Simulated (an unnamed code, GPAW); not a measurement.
# A 6-layer slab of Sr(111): converging a work function, part 2 of 3

How do cutoff, mesh, smearing and the dipole layer change the work function of a 6-layer slab of Sr(111)?

GPAW 26.7.0 and the unnamed code; unnamed-code plane waves; slab in vacuum with a dipole correction, relaxation (the session's first sound run).

So far: The starting structure; Relaxation.

### Step 2. Relaxation (continued)

The electrostatic potential energy of an electron (with the applied field's), less the Fermi level, planar mean oscillates, so the rows of the table below give means over windows of 3.51 Å about each position, cut where the curve ends. Its maxima inside the range that stand out by 2 % of the span (Å: eV): 8.8: 1.68, 12.3: 1.67, 15.8: 1.62, 19.3: 1.60, 22.6: 1.47. Its minima: 7.0: -14.6, 10.5: -14.5, 14.0: -14.5, 17.5: -14.5, 21.0: -14.3, 24.4: -14.6.

Table of electrostatic potential energy of an electron (with the applied field's), less the Fermi level, planar mean by z; means over each step:

```
z (Å)  electrostatic potential energy of an electron (with the applied field's), less the Fermi level, planar mean (eV)
 1.75                                                                                                              2.69
 5.26                                                                                                             -1.11
 8.77                                                                                                             -3.94
12.29                                                                                                             -3.94
15.79                                                                                                             -4.11
19.30                                                                                                             -4.08
22.81                                                                                                             -4.47
26.32                                                                                                           -0.0479
29.83                                                                                                              2.67
```

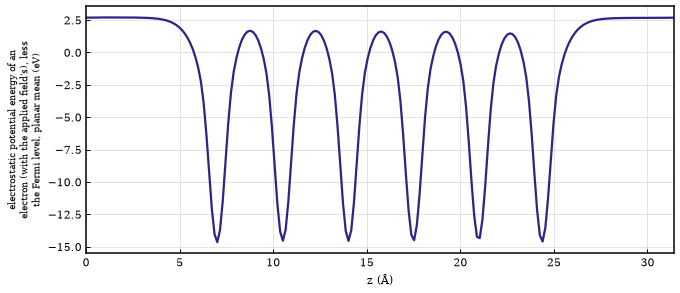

Electrostatic potential energy of an electron (with the applied field's), less the Fermi level, planar mean against z.

The valence density, planar mean oscillates, so the rows of the table below give means over windows of 3.51 Å about each position, cut where the curve ends. Its maxima inside the range that stand out by 2 % of the span (Å: e/Å³): 7.0: 0.412, 10.5: 0.409, 14.0: 0.409, 17.5: 0.408, 21.0: 0.408, 24.4: 0.412. Its minima: 8.8: 0.0410, 12.3: 0.0410, 15.8: 0.0420, 19.3: 0.0416, 22.6: 0.0441.

Table of valence density, planar mean by z; means over each step:

```
z (Å)  valence density, planar mean (e/Å³)
 1.75                               1.6e-4
 5.26                               0.0907
 8.77                                0.178
12.29                                0.178
15.79                                0.182
19.30                                0.182
22.81                                0.192
26.32                               0.0644
29.83                               1.1e-4
```

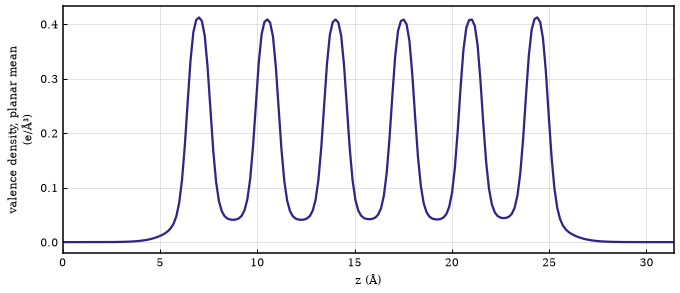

Valence density, planar mean, plotted against z.

The relaxation lowered the energy of the cell by 0.00519 eV.

### Step 3. Plane waves, PBE

The work function is the vacuum plateau of the electrostatic potential less the Fermi level; a dipole layer lets the two faces have plateaus of their own.

This step: GPAW, PAW setups; slab in vacuum (GPAW 26.7.0).

Input file run.py:

```python
import json
import numpy as np
from ase import Atoms
from gpaw import GPAW, PW

slab = Atoms(
    ['Sr', 'Sr', 'Sr', 'Sr', 'Sr', 'Sr'],
    positions=[
        [2.14960, 1.24107, 7.00000],
        [4.29921, 2.48215, 10.51029],
        [0.00000, 0.00000, 14.02058],
        [2.14960, 1.24107, 17.49332],
        [4.29921, 2.48215, 20.97124],
        [-0.00000, 0.00000, 24.36274]],
    cell=[[4.29921, 0.0, 0.0], [2.1496, 3.72322, 0.0], [0.0, 0.0, 31.55145]],
    pbc=[True, True, False])

slab.calc = GPAW(mode=PW(400), xc='PBE', kpts={'size': (9, 9, 1), 'gamma': True},
                 occupations={'name': 'fermi-dirac', 'width': 0.1}, nbands='140%',
                 convergence={'density': 1e-05}, maxiter=200,
                 poissonsolver={'dipolelayer': 'xy'},
                 symmetry={'tolerance': 1e-3}, txt='slab.txt')
result = {}
energy = slab.get_potential_energy()
fermi = slab.calc.get_fermi_level()
v = slab.calc.get_electrostatic_potential().mean((0, 1)) - fermi
n = slab.calc.get_pseudo_density().mean((0, 1))
L = slab.cell[2, 2]
z = np.arange(len(v)) * L / len(v)
low, high = slab.positions[:, 2].min(), slab.positions[:, 2].max()
below, above = np.interp([low - 4.8, high + 4.8], z, v)
slopes = [np.interp(x, z, np.gradient(v, z)) for x in (low - 4.8, high + 4.8)]
eps = np.array([[slab.calc.get_eigenvalues(k, s) for k in range(len(slab.calc.get_ibz_k_points()))]
                for s in range(slab.calc.get_number_of_spins())]) - fermi
top, bottom = eps[eps < 0].max(), eps[eps > 0].min()
dipole = slab.get_dipole_moment()[2]
print(f'energy {energy:.4f} eV, Fermi level {fermi:.4f} eV, dipole {dipole:.5f} e A')
print(f'potential 4.8 A off the faces, from the Fermi level: lower {below:.4f} eV, upper {above:.4f} eV')
print(f'slope of the potential there: lower {slopes[0]:.5f}, upper {slopes[1]:.5f} eV/A')
print(f'nearest levels on the mesh: {top:.4f} and {bottom:.4f} eV')
print('magnetic moment', round(slab.get_magnetic_moment(), 3))
result.update(energy=energy, fermi=fermi, dipole=dipole, below=below, above=above, slopes=slopes, edges=[top, bottom],
              z=z.tolist(), v=v.tolist(), n=n.tolist(), positions=slab.positions.tolist(),
              forces=slab.get_forces(apply_constraint=False).tolist(), moments=slab.get_magnetic_moments().tolist())
json.dump(result, open('result.json', 'w'))
```

Started as:

```sh
OMP_NUM_THREADS=1 OPENBLAS_NUM_THREADS=1 python run.py
```

Numbers of over 12 decimals in the logs are rounded to 6 here.

Output:

```text
energy -9.3032 eV, Fermi level 1.4777 eV, dipole 0.00282 e A
potential 4.8 A off the faces, from the Fermi level: lower 2.7067 eV, upper 2.6747 eV
slope of the potential there: lower -0.00947, upper 0.00939 eV/A
nearest levels on the mesh: -0.0247 and 0.0094 eV
magnetic moment 0.0
```

Numbers from this step:

```yaml
dipole_along_the_normal: 0.002823 e·Å
levels_nearest_the_fermi_level_on_the_mesh: -0.02467, 0.009450 eV from the Fermi level
upper_work_function: 2.675 eV
lower_work_function: 2.707 eV
```

The electrostatic potential energy of an electron (without an applied field's), less the Fermi level, planar mean oscillates, so the rows of the table below give means over windows of 3.43 Å about each position, cut where the curve ends. Its maxima inside the range that stand out by 2 % of the span (Å: eV): 8.8: 1.66, 12.2: 1.66, 15.8: 1.61, 19.2: 1.60, 22.6: 1.47. Its minima: 7.0: -12.9, 10.5: -12.7, 14.1: -12.7, 17.5: -12.8, 20.9: -12.6, 24.4: -12.8.

The electrostatic potential energy of an electron (without an applied field's), less the Fermi level, planar mean by z; means over each step:

```
z (Å)  electrostatic potential energy of an electron (without an applied field's), less the Fermi level, planar mean (eV)
 1.72                                                                                                                2.70
 5.15                                                                                                              -0.212
 8.58                                                                                                               -3.25
12.01                                                                                                               -3.26
15.44                                                                                                               -3.41
18.87                                                                                                               -3.41
22.30                                                                                                               -3.67
25.73                                                                                                               -2.28
29.16                                                                                                                2.66
```

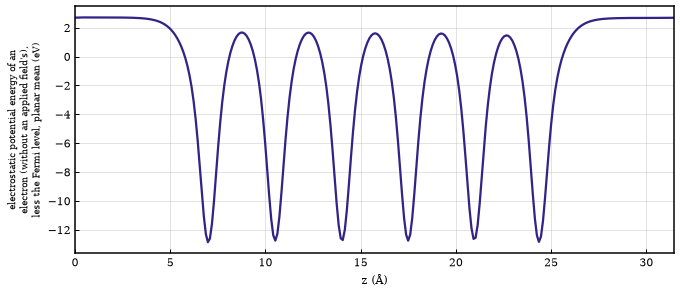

Electrostatic potential energy of an electron (without an applied field's), less the Fermi level, planar mean against z.

The pseudo valence density, planar mean oscillates, so the rows of the table below give means over windows of 3.43 Å about each position, cut where the curve ends. Its maxima inside the range that stand out by 2 % of the span (Å: e/Å³): 7.1: 0.475, 10.5: 0.481, 14.0: 0.474, 17.6: 0.465, 21.0: 0.476, 24.5: 0.470. Its minima: 8.8: 0.0410, 12.2: 0.0410, 15.7: 0.0423, 19.3: 0.0417, 22.8: 0.0443.

Pseudo valence density, planar mean against z; means over each step:

```
z (Å)  pseudo valence density, planar mean (e/Å³)
 1.72                                      1.5e-4
 5.15                                      0.0716
 8.58                                       0.173
12.01                                       0.173
15.44                                       0.178
18.87                                       0.177
22.30                                       0.186
25.73                                       0.134
29.16                                      3.5e-4
```

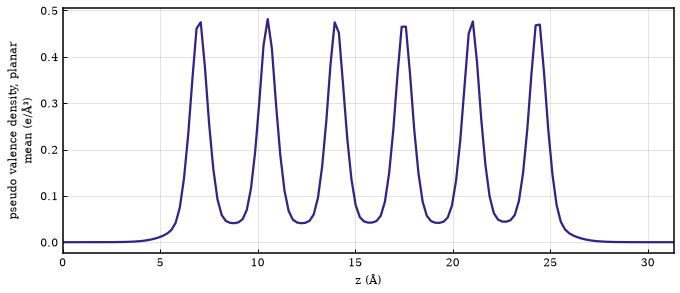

Pseudo valence density, planar mean, plotted against z.

Force by atom:

```
atom  x (eV/Å)  y (eV/Å)  z (eV/Å)    size
 Sr1    0.0000    0.0000    0.0717  0.0717
 Sr2    0.0000    0.0000   -0.0518  0.0518
 Sr3    0.0000    0.0000   -0.0280  0.0280
 Sr4    0.0000    0.0000    0.0045  0.0045
 Sr5    0.0000    0.0000   -0.0095  0.0095
 Sr6    0.0000    0.0000    0.0146  0.0146
```

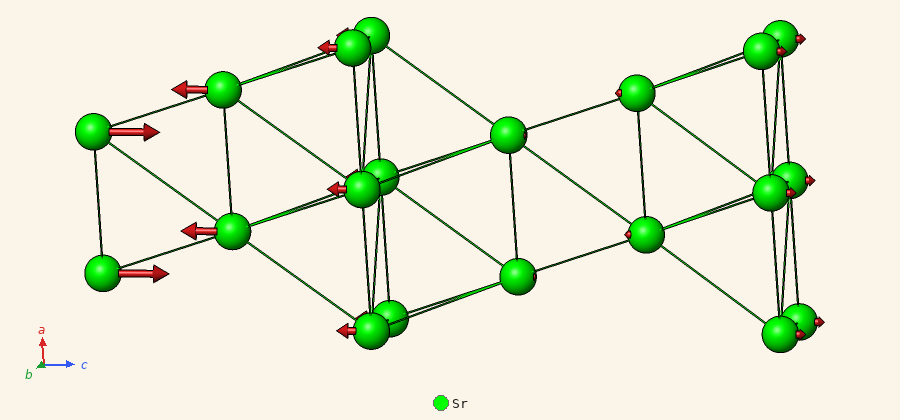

Force as arrows, the longest 0.0717 eV/Å. 2×1×1 cells are drawn. Some periodic images of atoms are drawn too.

The potential is flat to 0.009 eV/Å where it is read, so the vacuum is wide enough. The geometry is the other program's minimum; here the largest force on a free atom is 0.015 eV/Å.

### Step 4. Cutoff 200

The cutoff limits how sharply the smooth valence waves can vary, which tells mostly near the atoms.

Changes to run.py since step 3:

```diff
@@ -17,3 +17,3 @@
 
-slab.calc = GPAW(mode=PW(400), xc='PBE', kpts={'size': (9, 9, 1), 'gamma': True},
+slab.calc = GPAW(mode=PW(200), xc='PBE', kpts={'size': (9, 9, 1), 'gamma': True},
                  occupations={'name': 'fermi-dirac', 'width': 0.1}, nbands='140%',
```

Output:

```text
energy -7.6684 eV, Fermi level 1.4841 eV, dipole 0.00274 e A
potential 4.8 A off the faces, from the Fermi level: lower 2.7068 eV, upper 2.6747 eV
slope of the potential there: lower -0.00972, upper 0.00958 eV/A
nearest levels on the mesh: -0.0233 and 0.0036 eV
magnetic moment 0.0
```

The run finished. A setting was moved off its sound value on purpose, so it serves as a test and not as the result.

The fault put into the input: a cutoff under that of the base run: the energy of the cell lies 1.6 eV from the base value (ecut = 200).

The two runs compared:

```
                quantity  this run  sound run  difference
upper work function (eV)    2.6747     2.6747      5.0e-5
lower work function (eV)    2.7068     2.7067      1.1e-4
```

### Step 5. Cutoff 300

The cutoff limits how sharply the smooth valence waves can vary, which tells mostly near the atoms.

Changes to run.py since step 4:

```diff
@@ -17,3 +17,3 @@
 
-slab.calc = GPAW(mode=PW(200), xc='PBE', kpts={'size': (9, 9, 1), 'gamma': True},
+slab.calc = GPAW(mode=PW(300), xc='PBE', kpts={'size': (9, 9, 1), 'gamma': True},
                  occupations={'name': 'fermi-dirac', 'width': 0.1}, nbands='140%',
```

Output:

```text
energy -9.1285 eV, Fermi level 1.4777 eV, dipole 0.00300 e A
potential 4.8 A off the faces, from the Fermi level: lower 2.7074 eV, upper 2.6752 eV
slope of the potential there: lower -0.00941, upper 0.00943 eV/A
nearest levels on the mesh: -0.0247 and 0.0099 eV
magnetic moment 0.0
```

The run finished. A setting was moved off its sound value on purpose, so it serves as a test and not as the result.

The fault put into the input: a cutoff under that of the base run: the energy of the cell lies 0.17 eV from the base value (ecut = 300).

The two runs compared:

```
                     quantity   this run  sound run  difference
dipole along the normal (e·Å)  0.0030033  0.0028227      1.8e-4
     upper work function (eV)     2.6752     2.6747      5.1e-4
     lower work function (eV)     2.7074     2.7067      7.4e-4
```

### Step 6. Cutoff 700: ecut = 700

The cutoff limits how sharply the smooth valence waves can vary, which tells mostly near the atoms.

Changes to run.py since step 5:

```diff
@@ -17,3 +17,3 @@
 
-slab.calc = GPAW(mode=PW(300), xc='PBE', kpts={'size': (9, 9, 1), 'gamma': True},
+slab.calc = GPAW(mode=PW(700), xc='PBE', kpts={'size': (9, 9, 1), 'gamma': True},
                  occupations={'name': 'fermi-dirac', 'width': 0.1}, nbands='140%',
```

Output:

```text
energy -9.4155 eV, Fermi level 1.4781 eV, dipole 0.00287 e A
potential 4.8 A off the faces, from the Fermi level: lower 2.7070 eV, upper 2.6746 eV
slope of the potential there: lower -0.00942, upper 0.00934 eV/A
nearest levels on the mesh: -0.0247 and 0.0094 eV
magnetic moment 0.0
```

This step gave:

```yaml
dipole_along_the_normal: 0.002870 e·Å
levels_nearest_the_fermi_level_on_the_mesh: -0.02466, 0.009373 eV from the Fermi level
```

The electrostatic potential energy of an electron (without an applied field's), less the Fermi level, planar mean oscillates, so the rows of the table below give means over windows of 3.46 Å about each position, cut where the curve ends. Its maxima inside the range that stand out by 2 % of the span (Å: eV): 8.8: 1.67, 12.2: 1.66, 15.8: 1.61, 19.2: 1.60, 22.7: 1.46. Its minima: 6.9: -12.7, 10.5: -12.7, 14.0: -12.8, 17.5: -12.7, 20.9: -12.6, 24.4: -12.8.

The electrostatic potential energy of an electron (without an applied field's), less the Fermi level, planar mean by z; means over each step:

```
z (Å)  electrostatic potential energy of an electron (without an applied field's), less the Fermi level, planar mean (eV)
 1.73                                                                                                                2.70
 5.19                                                                                                              -0.448
 8.65                                                                                                               -3.31
12.11                                                                                                               -3.31
15.57                                                                                                               -3.46
19.03                                                                                                               -3.43
22.49                                                                                                               -3.77
25.95                                                                                                               -1.44
29.41                                                                                                                2.67
```

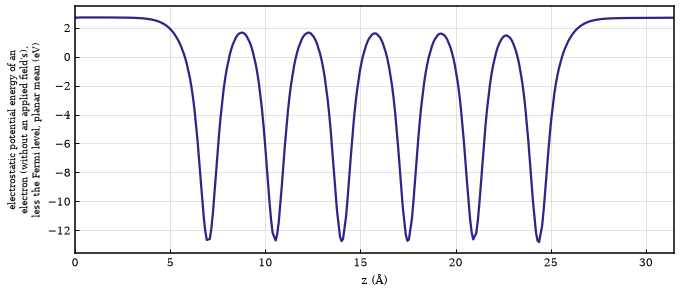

Electrostatic potential energy of an electron (without an applied field's), less the Fermi level, planar mean against z.

The pseudo valence density, planar mean oscillates, so the rows of the table below give means over windows of 3.54 Å about each position, cut where the curve ends. Its maxima inside the range that stand out by 2 % of the span (Å: e/Å³): 6.9: 0.477, 10.5: 0.479, 14.0: 0.481, 17.5: 0.478, 20.9: 0.479, 24.3: 0.481. Its minima: 8.7: 0.0411, 12.2: 0.0410, 15.8: 0.0421, 19.3: 0.0417, 22.7: 0.0441.

The pseudo valence density, planar mean by z; means over each step:

```
z (Å)  pseudo valence density, planar mean (e/Å³)
 1.77                                      1.7e-4
 5.31                                      0.0984
 8.85                                       0.181
12.39                                       0.180
15.93                                       0.185
19.47                                       0.184
23.01                                       0.192
26.55                                      0.0390
30.09                                      8.0e-5
```

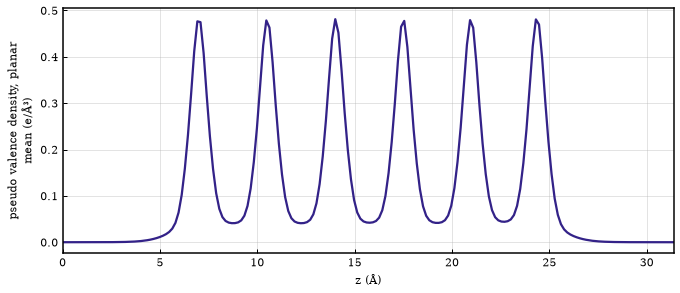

Pseudo valence density, planar mean, plotted against z.

Force by atom:

```
atom  x (eV/Å)  y (eV/Å)  z (eV/Å)    size
 Sr1    0.0000    0.0000    0.0707  0.0707
 Sr2    0.0000    0.0000   -0.0518  0.0518
 Sr3    0.0000    0.0000   -0.0286  0.0286
 Sr4    0.0000    0.0000    0.0043  0.0043
 Sr5    0.0000    0.0000   -0.0096  0.0096
 Sr6    0.0000    0.0000    0.0150  0.0150
```

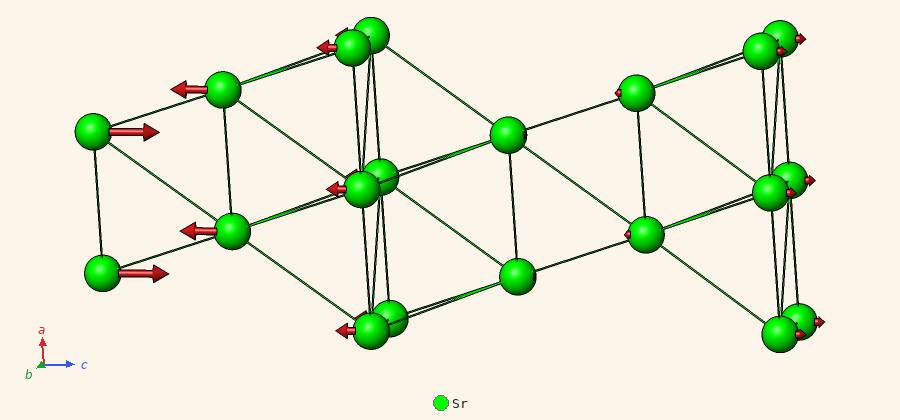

Force as arrows, the longest 0.0707 eV/Å. 2×1×1 cells are drawn. Some periodic images of atoms are drawn too.

The upper face's work function is 2.675 eV, against 2.675 eV in the first plane-wave PBE run at this geometry.

### Step 7. K mesh 3×3

The mesh in the plane samples the bands: a metal's Fermi level needs it dense, and band edges must lie on it.

Changes to run.py since step 6:

```diff
@@ -17,3 +17,3 @@
 
-slab.calc = GPAW(mode=PW(700), xc='PBE', kpts={'size': (9, 9, 1), 'gamma': True},
+slab.calc = GPAW(mode=PW(400), xc='PBE', kpts={'size': (3, 3, 1), 'gamma': True},
                  occupations={'name': 'fermi-dirac', 'width': 0.1}, nbands='140%',
```

Output:

```text
energy -8.9159 eV, Fermi level 1.4485 eV, dipole 0.00340 e A
potential 4.8 A off the faces, from the Fermi level: lower 2.8335 eV, upper 2.7951 eV
slope of the potential there: lower -0.00909, upper 0.00893 eV/A
nearest levels on the mesh: -0.0560 and 0.0786 eV
magnetic moment 0.0
```

The run finished with changed settings (kpts = [3, 3]); it serves as a test.

Side by side:

```
                     quantity   this run  sound run  difference
dipole along the normal (e·Å)  0.0033958  0.0028227      5.7e-4
     upper work function (eV)     2.7951     2.6747       0.120
     lower work function (eV)     2.8335     2.7067       0.127
```

One result that differs is the lower work function, 2.83 eV against 2.71 eV.

### Step 8. K mesh 5×5

The mesh in the plane samples the bands: a metal's Fermi level needs it dense, and band edges must lie on it.

Changes to run.py since step 7:

```diff
@@ -17,3 +17,3 @@
 
-slab.calc = GPAW(mode=PW(400), xc='PBE', kpts={'size': (3, 3, 1), 'gamma': True},
+slab.calc = GPAW(mode=PW(400), xc='PBE', kpts={'size': (5, 5, 1), 'gamma': True},
                  occupations={'name': 'fermi-dirac', 'width': 0.1}, nbands='140%',
```

Output:

```text
energy -9.3208 eV, Fermi level 1.4559 eV, dipole 0.00266 e A
potential 4.8 A off the faces, from the Fermi level: lower 2.7031 eV, upper 2.6730 eV
slope of the potential there: lower -0.00891, upper 0.00886 eV/A
nearest levels on the mesh: -0.0149 and 0.1067 eV
magnetic moment 0.0
```

The run finished with changed settings (kpts = [5, 5]); it serves as a test.

Side by side:

```
                quantity  this run  sound run  difference
upper work function (eV)    2.6730     2.6747    -0.00167
lower work function (eV)    2.7031     2.7067    -0.00355
```

[end of part 2 of 3]

[Logs are printed without paths, hosts, clocks, repeated set-up lines and the standing remarks that a program may print on its own settings, such as how far it seeks lower states.]

[Hosts, paths, dates, database ids (printed as entryN), source tags and the programs' standing remarks are cut or masked in the printed files.]
